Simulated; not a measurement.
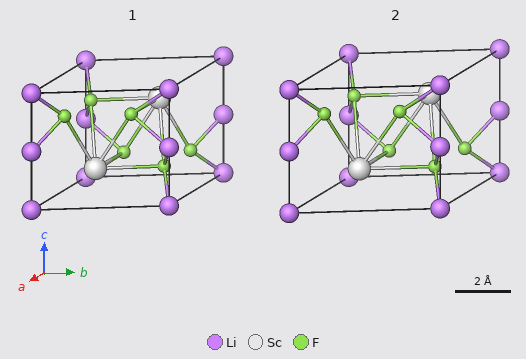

Two geometries of crystalline LiScF3 (a generated structure, set up in P6_3/mmc) (coarse preliminary run), drawn at one scale. One is the start of a relaxation, the other its converged end. The picture is a ball-and-stick view of the cell of the calculation, seen slightly off an axis.

Method: DFT PBE, scalar-relativistic, plane waves, PAW. (plane-wave cutoff 420 eV; k-point mesh 6 × 6 × 4; occupations gaussian; smearing width 0.1 eV; collinear spin; cell and atoms relaxed; force threshold 0.04 eV/Å; at most 70 steps)

Question: Which of the two is the end point?

Answer: Structure 1 is the relaxed one. Over 5 accepted moves (7 points after the start) the energy falls by 1.336 eV per cell of the calculation. Largest force component: 0.2 eV/Å at the start, 0.024 eV/Å at the end. Pressure: −11.98 GPa at the start and 0.11 GPa at the end. At 2 points the geometry stayed and the basis and grid were re-selected for the new cell (energy shift of 28.8 meV per cell of the calculation at most each time). The largest moves relative to the cell, 0.047 Å, are those of F atoms. Sc and Li stay in place. The drawn cell changes as follows: a = b 5.603 → 5.108 Å (−8.8 %), c 4.707 → 4.452 Å (−5.4 %); the volume changes by −21.4 %. Among the contacts that change: F–Sc 2.802 → 2.555 Å, F–Sc 2.856 → 2.645 Å, Li–Li 2.353 → 2.226 Å, F–Li 2.000 → 1.885 Å. Among the angles between lasting bonds that change: F–Sc–F 180.0° → 177.9°, F–Sc–F 60.0° → 57.9°, F–Sc–F 60.0° → 62.1°. The space group stays P6_3/mmc (No. 194).

The PBE cell relaxation behind this (10 atoms in its input) took 4.4 min of wall time on one thread of Arm Neoverse N1, with a peak memory of 0.53 GiB. The command was `dft run input.yaml --threads 1 --pin off --max-ram 2560MiB --backend cpu --events-out ev --progress --plain --runs-dir out`. The host was shared with other jobs. The program was a development build.
